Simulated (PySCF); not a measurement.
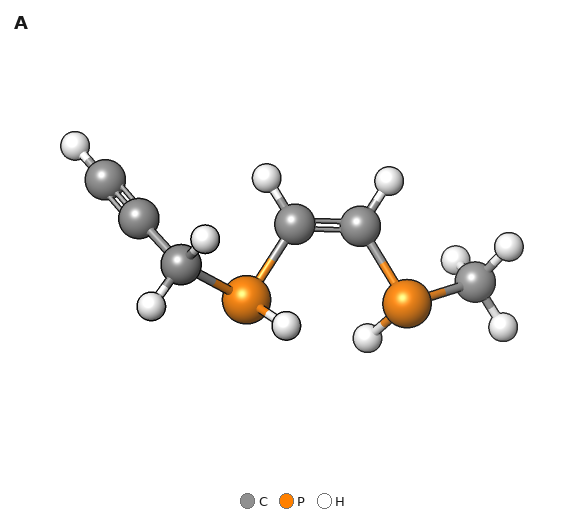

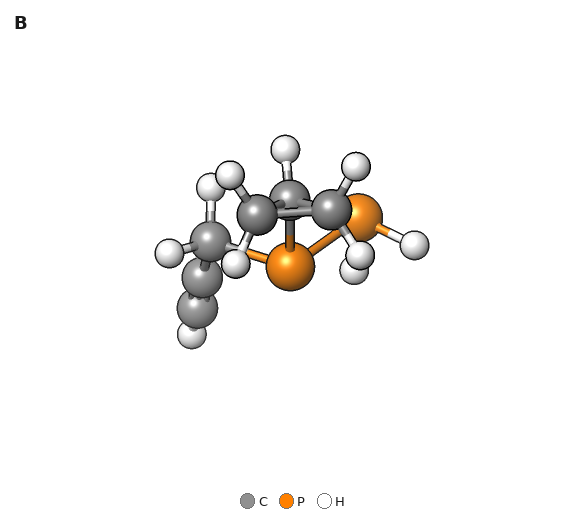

2 stationary structures of one formula. Geometries: GFN2-xTB. Electronic energies: ωB97X-D/def2-SVPD (PySCF 2.14.0), without zero-point energy. No frequency run is at hand to confirm each as a minimum. Each is one conformer, not always the lowest.

Are they conformers, stereoisomers or constitutional isomers?

They are constitutional isomers of C6H10P2: A `C#CCP/C=C\PC`, B `C#CCP(P)C1CC1`.

Which is lowest in energy, and by how much?

B is lowest; A lies 24.9 kJ/mol above it.

The geometry is semi-empirical. Around P such bond lengths and angles can be off by a tenth of an ångström or more and by several degrees, and values that hang on the shape move with them.

Two timed runs behind this (TDDFT wB97X-D/def2-SVPD; inputs of 18 atoms) took 3 min of wall time each, on one thread (processor not recorded).
